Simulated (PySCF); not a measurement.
# C₄H₅GaS: core binding energies at several levels of theory, part 3 of 4

PySCF 2.14.0. Atoms count from 0. Earlier steps stand in the parts before.

## 7. Core-electron binding energies: HF, X2C

Job settings and geometry (Å):

```
{"job": {"kind": "xps", "xc": "HF"}, "charge": 0, "multiplicity": 1}
Ga     2.483303     0.263791     0.012493
C      0.547843     0.213294    -0.048052
C     -0.282008    -0.854058     0.260793
C     -1.662994    -0.570128     0.113618
C     -1.884675     0.719818    -0.308619
S     -0.416519     1.568439    -0.521914
H      3.237981     1.579436    -0.379932
H      3.219943    -1.044992     0.462244
H      0.103592    -1.822311     0.587605
H     -2.464363    -1.283857     0.310231
H     -2.841962     1.203552    -0.502571
```

With the program's defaults for keys left out, this is: delta-SCF UKS HF, pcX-2 on the ionised atom, pcseg-1 elsewhere, spin-free X2C.

The log of the run:

```text
ground state, core basis on atom 1 (C), 157 functions
  cycle   1  E = -2490.92112207  |g| = 4.00e-01
  cycle   2  E = -2490.98499597  |g| = 1.61e-01
  cycle   3  E = -2490.99271961  |g| = 7.34e-02
  cycle   4  E = -2490.99467026  |g| = 1.24e-02
  cycle   5  E = -2490.99474938  |g| = 6.33e-03
  cycle   6  E = -2490.99477182  |g| = 2.35e-03
  cycle   7  E = -2490.99477881  |g| = 8.35e-04
  cycle   8  E = -2490.99477997  |g| = 2.79e-04
  E(ground) = -2490.99477997 Eh
hole in C 1s of atom 1
  cycle   1  E = -2479.73889476  |g| = 1.51e+00
  cycle   2  E = -2479.89692405  |g| = 1.10e+00
  cycle   3  E = -2480.32913274  |g| = 1.68e-01
  cycle   4  E = -2480.34341754  |g| = 5.08e-02
  cycle   5  E = -2480.34532334  |g| = 2.33e-02
  cycle   6  E = -2480.34643838  |g| = 1.52e-02
  cycle   7  E = -2480.34740467  |g| = 1.03e-02
  cycle   8  E = -2480.34790071  |g| = 8.71e-03
  cycle   9  E = -2480.34840875  |g| = 7.25e-03
  cycle  10  E = -2480.34904056  |g| = 5.46e-03
  cycle  11  E = -2480.34945445  |g| = 3.44e-03
  cycle  12  E = -2480.34958919  |g| = 1.67e-03
  cycle  13  E = -2480.34961181  |g| = 6.53e-04
  cycle  14  E = -2480.34961333  |g| = 3.15e-04
  E(ion) = -2480.34961333 Eh   <S^2> = 1.0222   hole on atom = 1.000   binding energy = 289.670 eV
ground state, core basis on atom 2 (C), 157 functions
  cycle   1  E = -2490.99130294  |g| = 3.05e-02
  cycle   2  E = -2490.99141996  |g| = 1.15e-02
  cycle   3  E = -2490.99144846  |g| = 4.93e-03
  cycle   4  E = -2490.99145520  |g| = 6.06e-04
  cycle   5  E = -2490.99145539  |g| = 2.74e-04
  E(ground) = -2490.99145539 Eh
hole in C 1s of atom 2
  cycle   1  E = -2479.73742520  |g| = 1.50e+00
  cycle   2  E = -2479.97561003  |g| = 9.75e-01
  cycle   3  E = -2480.31148928  |g| = 1.54e-01
  cycle   4  E = -2480.32360905  |g| = 4.35e-02
  cycle   5  E = -2480.32526216  |g| = 2.32e-02
  cycle   6  E = -2480.32625600  |g| = 1.44e-02
  cycle   7  E = -2480.32699085  |g| = 1.02e-02
  cycle   8  E = -2480.32743962  |g| = 8.37e-03
  cycle   9  E = -2480.32784746  |g| = 6.96e-03
  cycle  10  E = -2480.32837753  |g| = 5.37e-03
  cycle  11  E = -2480.32881132  |g| = 3.70e-03
  cycle  12  E = -2480.32897058  |g| = 2.42e-03
  cycle  13  E = -2480.32902982  |g| = 1.55e-03
  cycle  14  E = -2480.32904559  |g| = 1.05e-03
  cycle  15  E = -2480.32905335  |g| = 7.38e-04
  cycle  16  E = -2480.32905710  |g| = 5.69e-04
  cycle  17  E = -2480.32906053  |g| = 3.39e-04
  E(ion) = -2480.32906053 Eh   <S^2> = 0.9921   hole on atom = 1.000   binding energy = 290.139 eV
ground state, core basis on atom 3 (C), 157 functions
  cycle   1  E = -2490.99197382  |g| = 2.81e-02
  cycle   2  E = -2490.99207090  |g| = 6.18e-03
  cycle   3  E = -2490.99208039  |g| = 3.61e-03
  cycle   4  E = -2490.99208403  |g| = 7.60e-04
  cycle   5  E = -2490.99208430  |g| = 3.03e-04
  E(ground) = -2490.99208430 Eh
hole in C 1s of atom 3
  cycle   1  E = -2479.74520943  |g| = 1.50e+00
  cycle   2  E = -2480.00394933  |g| = 9.39e-01
  cycle   3  E = -2480.31306498  |g| = 1.52e-01
  cycle   4  E = -2480.32428775  |g| = 4.71e-02
  cycle   5  E = -2480.32591848  |g| = 2.17e-02
  cycle   6  E = -2480.32675285  |g| = 1.36e-02
  cycle   7  E = -2480.32739413  |g| = 9.42e-03
  cycle   8  E = -2480.32778840  |g| = 7.57e-03
  cycle   9  E = -2480.32813436  |g| = 6.22e-03
  cycle  10  E = -2480.32853557  |g| = 4.96e-03
  cycle  11  E = -2480.32889217  |g| = 3.66e-03
  cycle  12  E = -2480.32909415  |g| = 2.34e-03
  cycle  13  E = -2480.32915501  |g| = 1.57e-03
  cycle  14  E = -2480.32917246  |g| = 1.11e-03
  cycle  15  E = -2480.32918260  |g| = 7.65e-04
  cycle  16  E = -2480.32918816  |g| = 5.25e-04
  cycle  17  E = -2480.32919098  |g| = 3.35e-04
  E(ion) = -2480.32919098 Eh   <S^2> = 0.9666   hole on atom = 1.000   binding energy = 290.152 eV
ground state, core basis on atom 4 (C), 157 functions
  cycle   1  E = -2490.99263772  |g| = 2.91e-02
  cycle   2  E = -2490.99273463  |g| = 7.92e-03
  cycle   3  E = -2490.99274751  |g| = 4.43e-03
  cycle   4  E = -2490.99275254  |g| = 5.13e-04
  cycle   5  E = -2490.99275269  |g| = 2.70e-04
  E(ground) = -2490.99275269 Eh
hole in C 1s of atom 4
  cycle   1  E = -2479.71546194  |g| = 1.50e+00
  cycle   2  E = -2479.91719618  |g| = 1.04e+00
  cycle   3  E = -2480.29979262  |g| = 1.63e-01
  cycle   4  E = -2480.31389592  |g| = 5.90e-02
  cycle   5  E = -2480.31640108  |g| = 2.56e-02
  cycle   6  E = -2480.31783955  |g| = 1.59e-02
  cycle   7  E = -2480.31885252  |g| = 1.07e-02
  cycle   8  E = -2480.31931476  |g| = 9.34e-03
  cycle   9  E = -2480.31987764  |g| = 7.94e-03
  cycle  10  E = -2480.32072233  |g| = 5.81e-03
  cycle  11  E = -2480.32121011  |g| = 3.45e-03
  cycle  12  E = -2480.32132774  |g| = 1.73e-03
  cycle  13  E = -2480.32135204  |g| = 6.97e-04
  cycle  14  E = -2480.32135363  |g| = 3.40e-04
  E(ion) = -2480.32135363 Eh   <S^2> = 1.0454   hole on atom = 1.000   binding energy = 290.384 eV
ground state, core basis on atom 5 (S), 168 functions
  cycle   1  E = -2491.12864691  |g| = 1.01e-01
  cycle   2  E = -2491.12894140  |g| = 1.37e-02
  cycle   3  E = -2491.12896755  |g| = 7.02e-03
  cycle   4  E = -2491.12897977  |g| = 1.73e-03
  cycle   5  E = -2491.12898107  |g| = 6.29e-04
  cycle   6  E = -2491.12898131  |g| = 1.58e-04
  E(ground) = -2491.12898131 Eh
hole in S 1s of atom 5
  cycle   1  E = -2398.85520967  |g| = 5.05e+00
  cycle   2  E = -2399.83620824  |g| = 1.19e+00
  cycle   3  E = -2400.01994014  |g| = 2.20e-01
  cycle   4  E = -2400.03985059  |g| = 7.13e-02
  cycle   5  E = -2400.04254036  |g| = 1.29e-02
  cycle   6  E = -2400.04267929  |g| = 4.81e-03
  cycle   7  E = -2400.04271627  |g| = 1.99e-03
  cycle   8  E = -2400.04272371  |g| = 1.01e-03
  cycle   9  E = -2400.04272582  |g| = 4.40e-04
  E(ion) = -2400.04272582 Eh   <S^2> = 0.7540   hole on atom = 1.000   binding energy = 2478.583 eV
hole in S 2p of atom 5
  cycle   1  E = -2484.46261815  |g| = 1.50e+00
  cycle   2  E = -2484.78829156  |g| = 6.16e-01
  cycle   3  E = -2484.88868716  |g| = 9.08e-02
  cycle   4  E = -2484.89320600  |g| = 3.78e-02
  cycle   5  E = -2484.89411061  |g| = 1.01e-02
  cycle   6  E = -2484.89426222  |g| = 5.42e-03
  cycle   7  E = -2484.89432677  |g| = 2.51e-03
  cycle   8  E = -2484.89434063  |g| = 1.38e-03
  cycle   9  E = -2484.89434621  |g| = 8.60e-04
  cycle  10  E = -2484.89434918  |g| = 8.08e-04
  cycle  11  E = -2484.89435086  |g| = 8.09e-04
  cycle  12  E = -2484.89434865  |g| = 7.76e-04
  cycle  13  E = -2484.89433785  |g| = 5.72e-04
  cycle  14  E = -2484.89433451  |g| = 4.42e-04
  E(ion) = -2484.89433451 Eh   <S^2> = 0.7636   hole on atom = 1.001   binding energy = 169.653 eV
  2p3/2 = 169.246 eV   2p1/2 = 170.430 eV
```

It took 48 s on 1 thread of Arm Neoverse V1, shared host; peak memory 0.65 GiB.

The holes in one table. −ε is the ground-state orbital energy:

| hole | stands for | environment | ΔSCF (eV; 2p as the shell's mean) | −ε (eV) | ⟨S²⟩ |
| --- | --- | --- | --- | --- | --- |
| C1s on C1 | C1 | substituted aromatic carbon next to the ring sulfur | 289.67 (doubtful) | 306.3 | 1.022 |
| C1s on C2 | C2 | aromatic CH | 290.14 (doubtful) | 306.2 | 0.992 |
| C1s on C3 | C3 | aromatic CH | 290.15 (doubtful) | 306.0 | 0.967 |
| C1s on C4 | C4 | aromatic CH next to the ring sulfur | 290.38 (doubtful) | 306.9 | 1.045 |
| S1s on S5 | S5 | aromatic ring sulfur | 2478.58 | 2510.9 | 0.754 |
| S2p on S5 | S5 | aromatic ring sulfur | 169.64 | 181.4 | 0.764 |

Doubtful: the ion did not converge, its hole moved, or its ⟨S²⟩ is well above 0.75.

With the spin-orbit splitting: S5 2p3/2 169.25, 2p1/2 170.43 eV. The table gives each 2p level as the mean over the whole 2p shell (two parts 2p3/2, one part 2p1/2), which differs a little from the single hole in the log.

## 8. Core holes by ΔSCF: SCAN, X2C

The job, as its differences from that of step 7:

```diff
@@ -1,2 +1,2 @@
-{"job": {"kind": "xps", "xc": "HF"}, "charge": 0, "multiplicity": 1}
+{"job": {"kind": "xps", "basis": "pcX-1"}, "charge": 0, "multiplicity": 1}
 Ga     2.483303     0.263791     0.012493
```

Method: delta-SCF UKS SCAN, pcX-1 on the ionised atom, pcseg-1 elsewhere, spin-free X2C.

The log of the run:

```text
ground state, core basis on atom 1 (C), 136 functions
  cycle   1  E = -2494.16604178  |g| = 4.45e-01
  cycle   2  E = -2494.01192545  |g| = 8.23e-01
  cycle   3  E = -2494.21573554  |g| = 1.29e-01
  cycle   4  E = -2494.22046198  |g| = 6.24e-02
  cycle   5  E = -2494.22164470  |g| = 1.73e-02
  cycle   6  E = -2494.22170685  |g| = 8.06e-03
  cycle   7  E = -2494.22172630  |g| = 2.18e-03
  cycle   8  E = -2494.22172440  |g| = 1.73e-03
  cycle   9  E = -2494.22172773  |g| = 2.03e-04
  E(ground) = -2494.50059508 Eh
hole in C 1s of atom 1
  cycle   1  E = -2482.95233095  |g| = 1.52e+00
  cycle   2  E = -2481.24516412  |g| = 2.33e+00
  cycle   3  E = -2483.31572858  |g| = 6.61e-01
  cycle   4  E = -2483.39036865  |g| = 5.16e-01
  cycle   5  E = -2483.54907337  |g| = 1.48e-01
  cycle   6  E = -2483.55955736  |g| = 2.75e-02
  cycle   7  E = -2483.55999060  |g| = 1.28e-02
  cycle   8  E = -2483.56011924  |g| = 7.49e-03
  cycle   9  E = -2483.56018143  |g| = 5.87e-03
  cycle  10  E = -2483.56026790  |g| = 4.09e-03
  cycle  11  E = -2483.56031947  |g| = 2.86e-03
  cycle  12  E = -2483.56035331  |g| = 1.65e-03
  cycle  13  E = -2483.56035796  |g| = 6.72e-04
  cycle  14  E = -2483.56036199  |g| = 2.72e-04
  E(ion) = -2483.83938639 Eh   <S^2> = 0.8092   hole on atom = 1.000   binding energy = 290.106 eV
ground state, core basis on atom 2 (C), 136 functions
  cycle   1  E = -2494.22193780  |g| = 5.05e-02
  cycle   2  E = -2494.21967277  |g| = 1.03e-01
  cycle   3  E = -2494.22246122  |g| = 1.62e-02
  cycle   4  E = -2494.22253026  |g| = 6.89e-03
  cycle   5  E = -2494.22254672  |g| = 2.03e-03
  cycle   6  E = -2494.22254821  |g| = 8.06e-04
  cycle   7  E = -2494.22254887  |g| = 2.01e-04
  E(ground) = -2494.50140950 Eh
hole in C 1s of atom 2
  cycle   1  E = -2482.96400792  |g| = 1.52e+00
  cycle   2  E = -2481.69638515  |g| = 2.11e+00
  cycle   3  E = -2483.28924049  |g| = 6.54e-01
  cycle   4  E = -2483.36989478  |g| = 5.41e-01
  cycle   5  E = -2483.54029770  |g| = 1.54e-01
  cycle   6  E = -2483.54873118  |g| = 9.15e-02
  cycle   7  E = -2483.55383705  |g| = 1.46e-02
  cycle   8  E = -2483.55396999  |g| = 6.51e-03
  cycle   9  E = -2483.55402475  |g| = 3.66e-03
  cycle  10  E = -2483.55406202  |g| = 2.66e-03
  cycle  11  E = -2483.55407733  |g| = 1.95e-03
  cycle  12  E = -2483.55408390  |g| = 8.45e-04
  cycle  13  E = -2483.55408594  |g| = 3.97e-04
  E(ion) = -2483.83242557 Eh   <S^2> = 0.7876   hole on atom = 1.000   binding energy = 290.318 eV
ground state, core basis on atom 3 (C), 136 functions
  cycle   1  E = -2494.22208348  |g| = 4.69e-02
  cycle   2  E = -2494.22120915  |g| = 7.37e-02
  cycle   3  E = -2494.22258159  |g| = 5.25e-03
  cycle   4  E = -2494.22257159  |g| = 7.01e-03
  cycle   5  E = -2494.22258787  |g| = 9.23e-04
  cycle   6  E = -2494.22258447  |g| = 3.24e-04
  E(ground) = -2494.50148459 Eh
hole in C 1s of atom 3
  cycle   1  E = -2482.96654293  |g| = 1.51e+00
  cycle   2  E = -2481.31864958  |g| = 2.16e+00
  cycle   3  E = -2483.19141043  |g| = 7.29e-01
  cycle   4  E = -2483.35720933  |g| = 5.67e-01
  cycle   5  E = -2483.54058234  |g| = 1.39e-01
  cycle   6  E = -2483.54675906  |g| = 9.18e-02
  cycle   7  E = -2483.55167421  |g| = 2.05e-02
  cycle   8  E = -2483.55195904  |g| = 8.65e-03
  cycle   9  E = -2483.55204723  |g| = 4.39e-03
  cycle  10  E = -2483.55210228  |g| = 2.82e-03
  cycle  11  E = -2483.55212752  |g| = 1.95e-03
  cycle  12  E = -2483.55213481  |g| = 1.37e-03
  cycle  13  E = -2483.55213687  |g| = 4.26e-04
  E(ion) = -2483.83066867 Eh   <S^2> = 0.7864   hole on atom = 1.000   binding energy = 290.368 eV
ground state, core basis on atom 4 (C), 136 functions
  cycle   1  E = -2494.22122161  |g| = 5.09e-02
  cycle   2  E = -2494.21931561  |g| = 9.71e-02
  cycle   3  E = -2494.22173149  |g| = 1.64e-02
  cycle   4  E = -2494.22180226  |g| = 7.54e-03
  cycle   5  E = -2494.22181346  |g| = 2.31e-03
  cycle   6  E = -2494.22182031  |g| = 8.14e-04
  cycle   7  E = -2494.22181959  |g| = 2.53e-04
  E(ground) = -2494.50076595 Eh
hole in C 1s of atom 4
  cycle   1  E = -2482.94084673  |g| = 1.52e+00
  cycle   2  E = -2481.04037805  |g| = 2.37e+00
  cycle   3  E = -2483.25236752  |g| = 6.86e-01
  cycle   4  E = -2483.29654695  |g| = 6.15e-01
  cycle   5  E = -2483.53202428  |g| = 1.20e-01
  cycle   6  E = -2483.53930756  |g| = 3.99e-02
  cycle   7  E = -2483.54000861  |g| = 2.09e-02
  cycle   8  E = -2483.54025104  |g| = 8.82e-03
  cycle   9  E = -2483.54031045  |g| = 5.89e-03
  cycle  10  E = -2483.54036561  |g| = 3.95e-03
  cycle  11  E = -2483.54041275  |g| = 2.41e-03
  cycle  12  E = -2483.54044140  |g| = 1.47e-03
  cycle  13  E = -2483.54044855  |g| = 6.33e-04
  cycle  14  E = -2483.54044995  |g| = 2.43e-04
  E(ion) = -2483.81972331 Eh   <S^2> = 0.8010   hole on atom = 1.000   binding energy = 290.646 eV
ground state, core basis on atom 5 (S), 148 functions
  cycle   1  E = -2494.36641388  |g| = 2.64e-01
  cycle   2  E = -2494.36463087  |g| = 9.02e-02
  cycle   3  E = -2494.35851226  |g| = 1.69e-01
  cycle   4  E = -2494.36696272  |g| = 2.26e-02
  cycle   5  E = -2494.36709849  |g| = 7.39e-03
  cycle   6  E = -2494.36710935  |g| = 2.34e-03
  cycle   7  E = -2494.36711027  |g| = 5.69e-04
  cycle   8  E = -2494.36711171  |g| = 2.30e-04
  E(ground) = -2494.63006937 Eh
hole in S 1s of atom 5
  cycle   1  E = -2402.09443377  |g| = 5.08e+00
  cycle   2  E = -2400.36866787  |g| = 2.63e+00
  cycle   3  E = -2391.92209015  |g| = 3.17e+00
  cycle   4  E = -2403.27179161  |g| = 2.84e-01
  cycle   5  E = -2403.19420113  |g| = 4.36e-01
  cycle   6  E = -2403.30971146  |g| = 1.06e-01
  cycle   7  E = -2403.31479872  |g| = 4.65e-02
  cycle   8  E = -2403.31588033  |g| = 1.73e-02
  cycle   9  E = -2403.31605977  |g| = 3.94e-03
  cycle  10  E = -2403.31606574  |g| = 1.87e-03
  cycle  11  E = -2403.31606683  |g| = 3.69e-04
  E(ion) = -2403.57194104 Eh   <S^2> = 0.7515   hole on atom = 1.000   binding energy = 2477.818 eV
hole in S 2p of atom 5
  cycle   1  E = -2487.64517247  |g| = 1.52e+00
  cycle   2  E = -2485.65582938  |g| = 1.89e+00
  cycle   3  E = -2487.32924136  |g| = 9.67e-01
  cycle   4  E = -2488.04759622  |g| = 2.74e-01
  cycle   5  E = -2488.04475627  |g| = 2.83e-01
  cycle   6  E = -2488.08307820  |g| = 1.32e-01
  cycle   7  E = -2488.09291055  |g| = 2.10e-02
  cycle   8  E = -2488.09314045  |g| = 7.96e-03
  cycle   9  E = -2488.09318423  |g| = 3.54e-03
  cycle  10  E = -2488.09318695  |g| = 1.59e-03
  cycle  11  E = -2488.09319053  |g| = 4.66e-04
  E(ion) = -2488.36248833 Eh   <S^2> = 0.7544   hole on atom = 1.001   binding energy = 170.550 eV
  2p3/2 = 169.998 eV   2p1/2 = 171.228 eV
```

Wall time 32 s (1 thread of Arm Neoverse V1, shared host); peak memory 0.56 GiB.

The holes in one table. −ε is the ground-state orbital energy:

| hole | stands for | environment | ΔSCF (eV; 2p as the shell's mean) | −ε (eV) | ⟨S²⟩ |
| --- | --- | --- | --- | --- | --- |
| C1s on C1 | C1 | substituted aromatic carbon next to the ring sulfur | 290.11 | 274.3 | 0.809 |
| C1s on C2 | C2 | aromatic CH | 290.32 | 274.0 | 0.788 |
| C1s on C3 | C3 | aromatic CH | 290.37 | 273.9 | 0.786 |
| C1s on C4 | C4 | aromatic CH next to the ring sulfur | 290.65 | 274.6 | 0.801 |
| S1s on S5 | S5 | aromatic ring sulfur | 2477.82 | 2415.9 | 0.752 |
| S2p on S5 | S5 | aromatic ring sulfur | 170.41 | 159.0 | 0.754 |

With the spin-orbit splitting: S5 2p3/2 170.00, 2p1/2 171.23 eV. The table gives each 2p level as the mean over the whole 2p shell (two parts 2p3/2, one part 2p1/2), which differs a little from the single hole in the log.

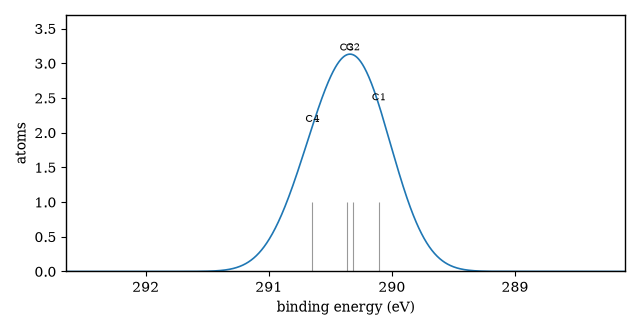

The C1s photoelectron lines, weighted by the number of atoms. Lines are broadened to a width of 0.60 eV (Gaussian).

(Continued in part 4 of 4.)
